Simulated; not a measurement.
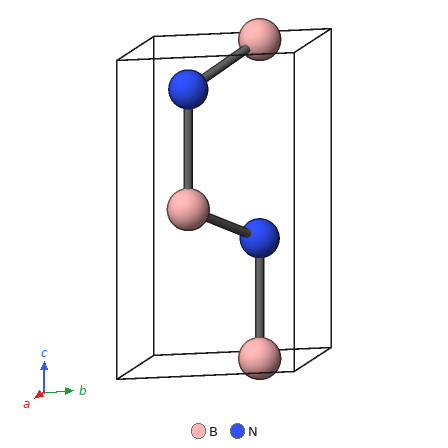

System: BN, space group P6_3mc (No. 186) (cell built by us, not taken from a database). The picture shows the cell.

Input of the run:
```
crystal:
  lattice:
    - [2.5439499996, 0.0, 0.0]
    - [-1.2719749998, 2.2031253256, 0.0]
    - [0.0, 0.0, 4.3761279552]
  atoms:
    - { symbol: B, position: [0.3333333333, 0.6666666667, -0.0009744027] }
    - { symbol: B, position: [0.6666666667, 0.3333333333, 0.4990255973] }
    - { symbol: "N", position: [0.3333333333, 0.6666666667, 0.3759744027] }
    - { symbol: "N", position: [0.6666666667, 0.3333333333, 0.8759744027] }
kpoints:
  mp_grid: { grid: [9, 9, 6] }
hamiltonian:
  xc: r2scan
scf:
  occupations: { method: fixed }
dielectric: {}
```

Command:
```bash
dft run input.yaml --threads 2 --pin off --max-ram 20275MiB --backend cpu --events-out ev --progress --plain --runs-dir out
```

How it was computed, with an electronic-structure code: Born effective charges by linear response at the zone centre, in units of the proton charge, Cartesian axes of the given cell; DFT, r2SCAN, plane waves, PAW. Level: r2SCAN, no spin polarisation.

- periodic directions: 3
- potentials: PAW
- wave cutoff: 500 eV
- k mesh: 9×9×6

Describe the result: the mean Born effective charge of each atom. The cases: B 1; B 2; N 1; N 2.

All are equal in size, 1.98 e, and the charges add up to 0.00 e. B 1, B 2, N 1 and N 2 are equally anisotropic; for B 1: its diagonal components run from 1.92 to 2.11 e. The Born charge xx, in e, is 1.922 for B 1, 1.922 for B 2, −1.922 for N 1 and −1.922 for N 2. The Born charge zz, in e, is 2.107 for B 1, 2.107 for B 2, −2.107 for N 1 and −2.107 for N 2.

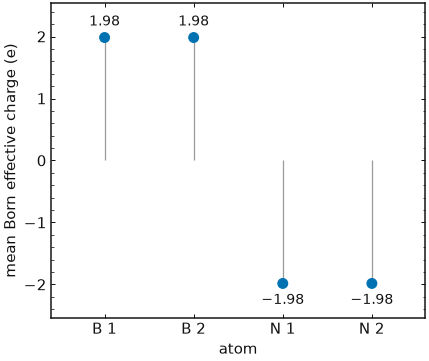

Timing: the run behind this (4 atoms in its input) needed 31 s (wall time) on 2 threads of AMD EPYC 7R13 (Zen 3), with a peak memory of 0.85 GiB. The host was shared, so the time is rough. The program was a development build.
